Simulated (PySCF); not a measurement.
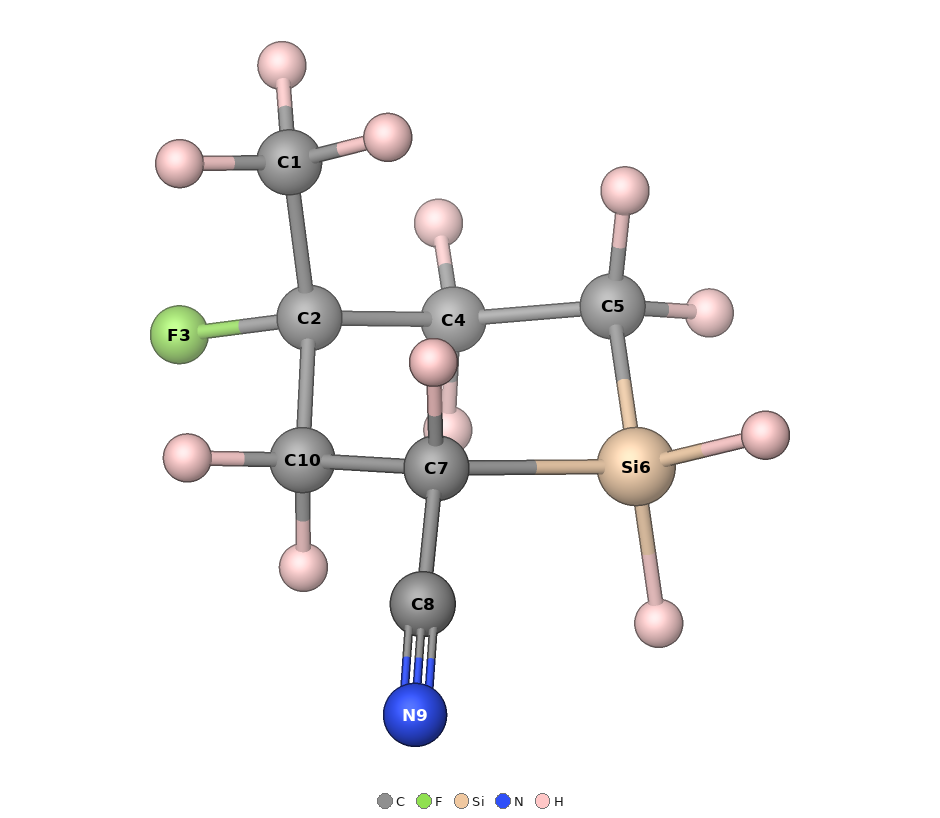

Depth is shown by fading: the farther an atom, the more it takes the colour of the background. Computed geometry: PBE0-D3(BJ)/def2-SVP optimisation. No frequency run is at hand to confirm it as a minimum.

Q: How is the 6-membered ring C2–C4–C5–Si6–C7–C10 puckered?

A: It is a chair (Cremer–Pople θ = 3°, folded into 0 to 90°). The Cremer–Pople amplitude Q is 0.60 Å.

Q: Give the torsion angles round the ring, beginning with the bond from its second to its third atom.

A: 56°, −45°, 45°, −57°, 65°, −64°.

Q: Are the substituents other than hydrogen axial or equatorial?

A: C1 on C2 is axial; F3 on C2 is equatorial; C8 on C7 is equatorial.

Timing: the PBE0-D3(BJ)/def2-SVP geometry optimisation behind this (22 atoms in its input) took 2.8 min on one thread (processor not recorded).
